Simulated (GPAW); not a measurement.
# Work function of 1T-NiSe2 monolayer at several levels, part 2 of 2

How far do functional and basis move the work function of 1T-NiSe2 monolayer?

GPAW 26.7.0; GPAW, PAW setups; layer in a repeated cell with vacuum, relaxation of atoms and in-plane cell (the session's first sound run).

So far, upper work function (eV): step 3 (plane waves, PBE) 4.98; step 5 (self-consistent run: xc = "RPBE") 4.88; step 6 (OptPBE vdW: xc = "optPBE-vdW", GPAW, PAW setups, GPAW) 5.23; step 7 (self-consistent run: xc = "vdW-DF2", GPAW, PAW setups, GPAW) 5.39; step 8 (self-consistent run: xc = "revPBE") 4.87.

### Step 9. Real-space grid: mode = "fd"

Level of this step: GPAW, PAW setups; slab in vacuum (GPAW).

A real-space grid is a second complete basis, so it checks the plane-wave result.

Input file run.py:

```python
import json
import numpy as np
from ase import Atoms
from gpaw import GPAW

slab = Atoms(
    ['Se', 'Ni', 'Se'],
    positions=[
        [1.76973, 1.02176, 9.00000],
        [-0.00000, -0.00000, 10.24768],
        [0.00000, 2.04351, 11.49535]],
    cell=[[3.53947, 0.0, 0.0], [-1.76973, 3.06527, 0.0], [0.0, 0.0, 20.4954]],
    pbc=[True, True, False])

slab.calc = GPAW(mode='fd', h=0.18, xc='PBE', kpts={'size': (9, 9, 1), 'gamma': True},
                 occupations={'name': 'fermi-dirac', 'width': 0.05}, nbands='160%',
                 convergence={'density': 1e-05}, maxiter=200,
                 poissonsolver={'dipolelayer': 'xy'},
                 symmetry={'tolerance': 1e-3}, txt='slab.txt')
result = {}
energy = slab.get_potential_energy()
fermi = slab.calc.get_fermi_level()
v = slab.calc.get_electrostatic_potential().mean((0, 1)) - fermi
n = slab.calc.get_pseudo_density().mean((0, 1))
L = slab.cell[2, 2]
z = np.arange(len(v)) * L / len(v)
low, high = slab.positions[:, 2].min(), slab.positions[:, 2].max()
below, above = np.interp([low - 6.8, high + 6.8], z, v)
slopes = [np.interp(x, z, np.gradient(v, z)) for x in (low - 6.8, high + 6.8)]
eps = np.array([[slab.calc.get_eigenvalues(k, s) for k in range(len(slab.calc.get_ibz_k_points()))]
                for s in range(slab.calc.get_number_of_spins())]) - fermi
top, bottom = eps[eps < 0].max(), eps[eps > 0].min()
dipole = slab.get_dipole_moment()[2]
print(f'energy {energy:.4f} eV, Fermi level {fermi:.4f} eV, dipole {dipole:.5f} e A')
print(f'potential 6.8 A off the faces, from the Fermi level: lower {below:.4f} eV, upper {above:.4f} eV')
print(f'slope of the potential there: lower {slopes[0]:.5f}, upper {slopes[1]:.5f} eV/A')
print(f'nearest levels on the mesh: {top:.4f} and {bottom:.4f} eV')
print('magnetic moment', round(slab.get_magnetic_moment(), 3))
result.update(energy=energy, fermi=fermi, dipole=dipole, below=below, above=above, slopes=slopes, edges=[top, bottom],
              z=z.tolist(), v=v.tolist(), n=n.tolist(), positions=slab.positions.tolist(),
              forces=slab.get_forces(apply_constraint=False).tolist(), moments=slab.get_magnetic_moments().tolist())
json.dump(result, open('result.json', 'w'))
```

Command:

```sh
OMP_NUM_THREADS=1 OPENBLAS_NUM_THREADS=1 python run.py
```

The program printed:

```text
energy -14.9691 eV, Fermi level -4.9736 eV, dipole -0.00040 e A
potential 6.8 A off the faces, from the Fermi level: lower 4.9699 eV, upper 4.9774 eV
slope of the potential there: lower -0.00000, upper 0.00000 eV/A
nearest levels on the mesh: -0.0668 and 0.1396 eV
magnetic moment 0.0
```

Elapsed: 55 s, on 1 thread of Arm Neoverse V2, shared host; peak memory 0.38 GiB.

This step gave:

```yaml
dipole_along_the_normal: -4.00e-4 e·Å
levels_nearest_the_fermi_level_on_the_mesh: -0.06680, 0.1396 eV from the Fermi level
upper_work_function: 4.977 eV
lower_work_function: 4.970 eV
```

Table of electrostatic potential energy of an electron (without an applied field's), less the Fermi level, planar mean by z:

| z (Å) | electrostatic potential energy of an electron (without an applied field's), less the Fermi level, planar mean (eV) |
| --- | --- |
| 0 | 4.97 |
| 1 | 4.97 |
| 2 | 4.97 |
| 3 | 4.97 |
| 4 | 4.97 |
| 5 | 4.97 |
| 6 | 4.96 |
| 7 | 4.82 |
| 8 | 2.44 |
| 9 | -17.7 |
| 10 | -7.94 |
| 11 | -8.28 |
| 12 | -5.01 |
| 13 | 4.39 |
| 14 | 4.94 |
| 15 | 4.97 |
| 16 | 4.98 |
| 17 | 4.98 |
| 18 | 4.98 |
| 19 | 4.98 |
| 20 | 4.98 |

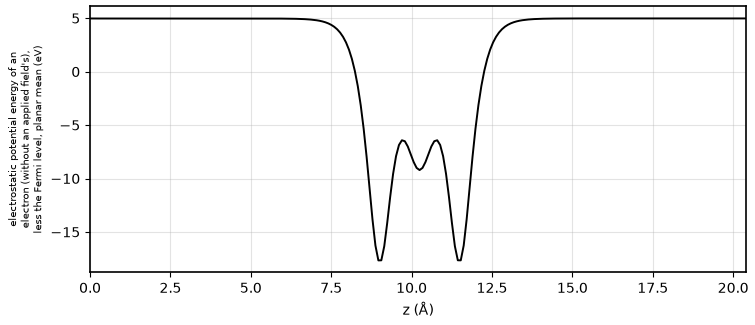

Electrostatic potential energy of an electron (without an applied field's), less the Fermi level, planar mean, plotted against z.

The upper face's work function is 4.977 eV, against 4.977 eV in the first plane-wave PBE run at this geometry.

### Step 10. Atomic orbitals: mode = "lcao"

Atom-centred orbitals end a few angstrom from the surface, which tests how much the density's tail matters.

Changes to run.py since step 9:

```diff
@@ -14,4 +14,4 @@
 
-slab.calc = GPAW(mode='fd', h=0.18, xc='PBE', kpts={'size': (9, 9, 1), 'gamma': True},
-                 occupations={'name': 'fermi-dirac', 'width': 0.05}, nbands='160%',
+slab.calc = GPAW(mode='lcao', basis='dzp', h=0.18, xc='PBE', kpts={'size': (9, 9, 1), 'gamma': True},
+                 occupations={'name': 'fermi-dirac', 'width': 0.05}, nbands='120%',
                  convergence={'density': 1e-05}, maxiter=200,
```

The program printed:

```text
energy -13.8291 eV, Fermi level -4.8825 eV, dipole -0.00040 e A
potential 6.8 A off the faces, from the Fermi level: lower 4.8787 eV, upper 4.8863 eV
slope of the potential there: lower 0.00000, upper 0.00000 eV/A
nearest levels on the mesh: -0.0958 and 0.1634 eV
magnetic moment 0.0
```

Run time: 25 s. Hardware: 1 thread; peak memory 0.23 GiB.

This step gave:

```yaml
levels_nearest_the_fermi_level_on_the_mesh: -0.09577, 0.1634 eV from the Fermi level
upper_work_function: 4.886 eV
lower_work_function: 4.879 eV
```

The upper face's work function is 4.886 eV, against 4.977 eV in the first plane-wave PBE run at this geometry.

### Step 11. All levels side by side

Times are for 1 thread of Arm Neoverse V2, shared host. Results by setting:

| no. | run | upper work function (eV) | lower work function (eV) | time | memory (GiB) |
| --- | --- | --- | --- | --- | --- |
| 1 | pw | 4.977 | 4.970 | 25 s | 0.2 |
| 2 | LDA | 5.244 | 5.236 | 25 s | 0.19 |
| 3 | RPBE | 4.876 | 4.868 | 26 s | 0.2 |
| 4 | optPBE vdW | 5.226 | 5.219 | 34 s | 0.35 |
| 5 | vdW DF2 | 5.393 | 5.386 | 30 s | 0.35 |
| 6 | revPBE | 4.872 | 4.864 | 27 s | 0.2 |
| 7 | fd | 4.977 | 4.970 | 55 s | 0.38 |
| 8 | lcao | 4.886 | 4.879 | 25 s | 0.23 |

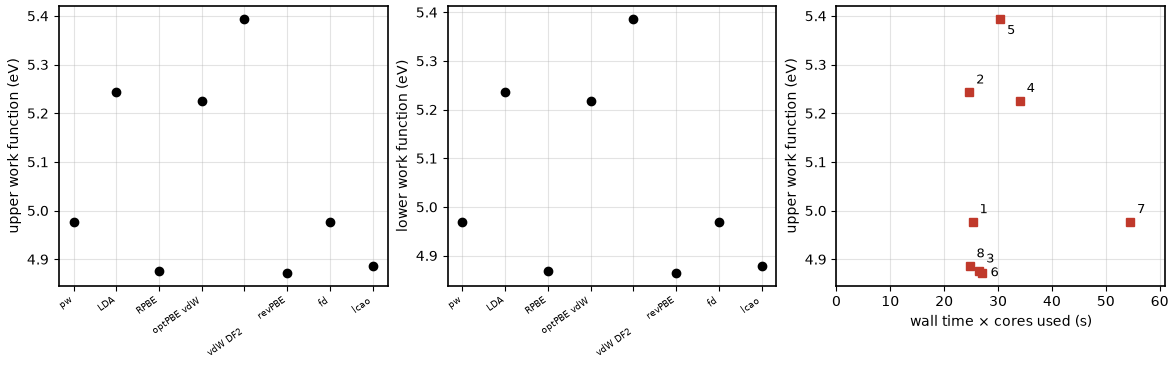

The series as plots; the last panel sets the first result against cost, with the runs numbered as in the table.

### Step 12. Side by side

Results and costs are gathered.

This step: comparison of work functions, dipole and cost (GPAW 26.7.0).

Ladder, by row:

| step | code | work function, upper (eV) | work function, lower (eV) | dipole (e Å) | wall time (s) | peak memory (GiB) | threads |
| --- | --- | --- | --- | --- | --- | --- | --- |
| pw | GPAW | 4.977 | 4.97 | -2.44e-4 | 25.28 | 0.2 | 1 |
| LDA | GPAW | 5.244 | 5.236 | -2.42e-4 | 24.65 | 0.19 | 1 |
| RPBE | GPAW | 4.876 | 4.868 | -2.44e-4 | 26.5 | 0.2 | 1 |
| optPBE-vdW | GPAW | 5.226 | 5.219 | -2.43e-4 | 34.03 | 0.35 | 1 |
| vdW-DF2 | GPAW | 5.393 | 5.386 | -2.44e-4 | 30.38 | 0.35 | 1 |
| revPBE | GPAW | 4.872 | 4.864 | -2.44e-4 | 27.06 | 0.2 | 1 |
| fd | GPAW | 4.977 | 4.97 | -4.00e-4 | 54.52 | 0.38 | 1 |
| lcao | GPAW | 4.886 | 4.879 | -4.00e-4 | 24.71 | 0.23 | 1 |

### Step 13. A changed run

One more run, with changed settings.

This step: GPAW, PAW setups; slab in vacuum (GPAW 26.7.0).

Changes to run.py since step 10:

```diff
@@ -3,3 +3,3 @@
 from ase import Atoms
-from gpaw import GPAW
+from gpaw import GPAW, PW
 
@@ -12,7 +12,7 @@
     cell=[[3.53947, 0.0, 0.0], [-1.76973, 3.06527, 0.0], [0.0, 0.0, 20.4954]],
-    pbc=[True, True, False])
+    pbc=[True, True, True])
 
-slab.calc = GPAW(mode='lcao', basis='dzp', h=0.18, xc='PBE', kpts={'size': (9, 9, 1), 'gamma': True},
-                 occupations={'name': 'fermi-dirac', 'width': 0.05}, nbands='120%',
-                 convergence={'density': 1e-05}, maxiter=200,
+slab.calc = GPAW(mode=PW(400), xc='PBE', kpts={'size': (9, 9, 1), 'gamma': True},
+                 occupations={'name': 'fermi-dirac', 'width': 0.05}, nbands='160%',
+                 convergence={'density': 1e-05}, maxiter=75,
                  poissonsolver={'dipolelayer': 'xy'},
```

The program printed:

```text
AssertionError
```

Elapsed: 0.69 s, on 1 thread; peak memory 0.13 GiB.

The program refused the input before any cycle.

The fault put into the input: a dipole layer in a cell that repeats along the normal (pbc_z = true).

### Step 14. What came out

| Item | Value |
| --- | --- |
| work function, upper and lower face | 4.977 and 4.970 eV |
| dipole along the normal | -2.4e-4 e Å, near the numerical noise |

With plane waves and PBE the work function is 4.98 eV on the upper face and 4.97 eV on the lower. Over the sound runs of the table the upper face's work function spans 4.872 (revPBE) to 5.393 eV (vdW-DF2). The small printed dipole stands for a step of 4.1 meV from the lower to the upper face, and the probes find 7.5 meV; values this small are near the numerical noise of both. The runs had no spin polarisation, so a magnetic state, which thin layers of d-metal atoms can have, wasn't tested. The layer's cell and atoms come from the relaxation; spin-orbit coupling and temperature are left out.

[Logs are printed without paths, hosts, clocks, repeated set-up lines and the standing remarks that a program may print on its own settings, such as how far it seeks lower states.]

[Hosts, paths, dates, database ids (printed as entryN), source tags and the programs' standing remarks are cut or masked in the printed files.]
